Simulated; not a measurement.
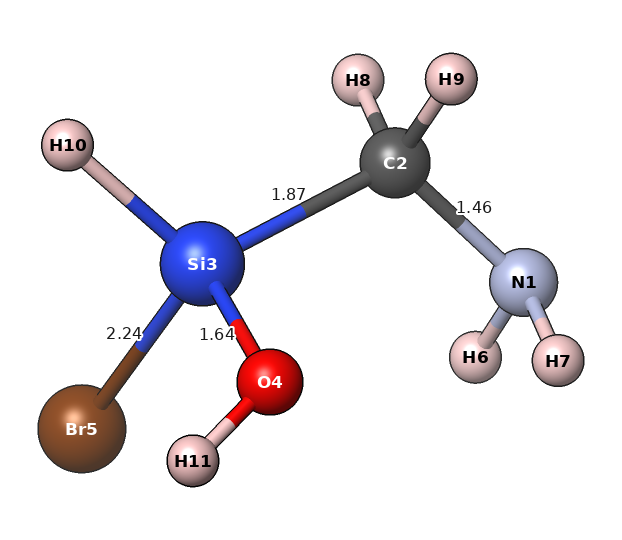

Bond lengths are marked in Å; every bond is drawn as one stick. The computed structure is the end point of a PBE0-D4/def2-TZVP optimisation. No frequency run is at hand to confirm it as a minimum.

Q: Assign a bond order to each marked bond.

A: N1–C2 single; C2–Si3 single; Si3–O4 single; Si3–Br5 single.

Q: Write the SMILES.

A: NC[Si@H](O)Br

Time and hardware: the PBE0-D4/def2-TZVP relaxation behind this took 15 s of wall time on one NVIDIA H100 GPU, with 2 threads of AMD EPYC 7R13. Shared host and GPU; development build.
